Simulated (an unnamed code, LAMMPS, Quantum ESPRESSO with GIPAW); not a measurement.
# From local structure to NMR parameters in Zr2Si10Ca2O26

The model is a zirconosilicate glass of 40 atoms, Zr2Si10Ca2O26, relaxed by DFT.

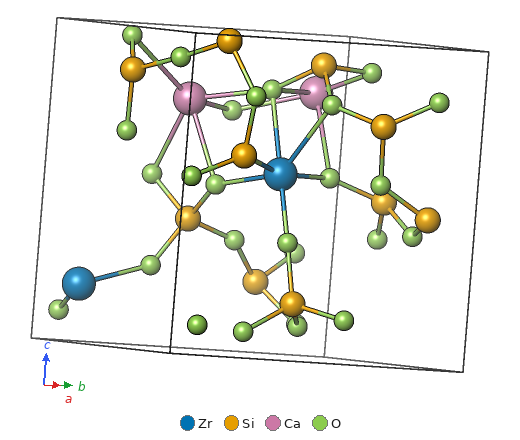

The relaxed model (zirconium blue, silicon orange, calcium pink, oxygen green). Bonds to atoms that aren't drawn are left out. Some periodic images of atoms are drawn too.

```tsv
atom	surroundings	further	mean bond (Å)	bridge angle (°)
Zr1	Zr[6]	next 6 Si (an anion bridges three) (a shared edge)	2.140	141
Zr2	Zr[6]	next 6 Si (an anion bridges three) (a shared edge)	2.148	139
O15	bridging Si-O-Si	-	1.675	139
O16	bridging Si-O-Zr	near 1 Ca	1.858	138
O17	bridging Si-O-Zr	-	1.805	145
O18	O on 3 (SiSiZr)	-	1.912	-
O19	bridging Si-O-Zr	near 1 Ca	1.851	145
O20	O on 3 (SiSiZr)	-	1.926	-
O21	bridging Si-O-Si	-	1.616	165
O22	bridging Si-O-Zr	near 2 Ca	2.003	96
O23	bridging Si-O-Si	-	1.615	177
O24	bridging Si-O-Si	-	1.611	155
O25	bridging Si-O-Zr	near 1 Ca	1.921	105
O26	bridging Si-O-Zr	-	1.812	145
O27	bridging Si-O-Zr	near 1 Ca	1.834	145
O28	bridging Si-O-Zr	-	1.777	163
O29	bridging Si-O-Si	near 1 Ca	1.666	127
O30	bridging Si-O-Si	-	1.628	150
O31	bridging Si-O-Zr	-	1.827	163
O32	non-bridging Si-O	near 2 Ca	1.610	-
O33	bridging Si-O-Si	-	1.631	143
O34	bridging Si-O-Si	-	1.651	129
O35	bridging Si-O-Zr	-	1.795	153
O36	bridging Si-O-Si	-	1.615	127
O37	bridging Si-O-Si	near 1 Ca	1.643	166
O38	non-bridging Si-O	near 1 Ca	1.579	-
O39	bridging Si-O-Si	-	1.633	130
O40	bridging Si-O-Si	near 1 Ca	1.626	166
```

Q: Estimate the NMR parameters of these atoms (PBEsol; GIPAW shieldings, PAW field gradients).

σ_iso holds no macroscopic shape term. C_Q is for 91Zr and 17O.

```tsv
atom	σ_iso (ppm)	span (ppm)	C_Q (MHz)	η_Q
Zr1	1619	420	-68.7	0.42
Zr2	1679	386	63.1	0.61
O15	182.7	-	-5.90	0.18
O16	62.6	-	-3.27	0.41
O17	47.9	-	-3.65	0.39
O18	159.2	-	-4.11	0.90
O19	50.9	-	-3.12	0.38
O20	170.4	-	-4.82	0.90
O21	211.4	-	-6.38	0.07
O22	128.9	-	-2.79	0.49
O23	210.7	-	-6.91	0.14
O24	196.8	-	-6.06	0.00
O25	82.5	-	-3.38	0.57
O26	34.1	-	-3.52	0.27
O27	37.6	-	-3.80	0.42
O28	18.3	-	-3.56	0.18
O29	173.3	-	-4.94	0.75
O30	201.0	-	-6.30	0.05
O31	60.3	-	-4.18	0.15
O32	62.2	-	-3.09	0.38
O33	191.7	-	-5.85	0.28
O34	162.9	-	-4.56	0.64
O35	23.8	-	-4.19	0.12
O36	184.6	-	-4.72	0.45
O37	192.7	-	-6.29	0.36
O38	71.9	-	-2.53	0.78
O39	186.9	-	-5.38	0.42
O40	180.8	-	-6.10	0.25
```

Non-bridging oxygens have smaller couplings than bridging ones (mean P_Q 3.0 against 4.9 MHz), as their bonds to the modifiers are more ionic. The shares of structural units belong to this one small cell, cooled at 10 K/ps, and are not those of a real glass. In tests on four oxide crystals this set-up gave field gradients 4 to 9 % above those of a second PAW code at oxygen, and 6 % below at Al in corundum. Semilocal functionals place the empty d states of Ca and Zr too low, which deshields neighbouring O and F too much. The response used a single k-point, (¼, ¼, ¼). In tests on three oxide cells of about 25 atoms that left errors of 1 to 3.5 ppm on Si and Al, under 1 ppm on B, Li and H and 5 to 12 ppm on O (r.m.s., against a shifted 2×2×2 mesh); other nuclei were not tested. Spans missed by up to 10 ppm on Si and Al and by tens of ppm on O, so none are given for anions.

(Drawn from a calculation with the unnamed code and Quantum ESPRESSO with GIPAW.)

Wall times in the study that this comes from, which may hold more runs than are used here (PBEsol, CaZrSi5O13, 40 atoms), on shared hosts:

| program | run | k-mesh | cutoff | hardware | wall time |
| --- | --- | --- | --- | --- | --- |
| unnamed code | SCF and fields at the nuclei | 2×2×2 | 420 eV | 4 threads of Arm Neoverse V1 | 31 s |

Each time is that of one step. Some steps read the files of earlier runs, which need not all be listed here.

[Logs are printed without paths, hosts, clocks, repeated set-up lines and the standing remarks that a program may print on its own settings, such as how far it seeks lower states.]

[Hosts, paths, dates, database ids (printed as entryN), source tags and the programs' standing remarks are cut or masked in the printed files.]

[Where a shifted k mesh is named, it is that of the shielding runs; field gradients and relaxations by the unnamed code can have run on the unshifted mesh.]

[This study's Quantum ESPRESSO runs used a patched development version (8.0dev).]
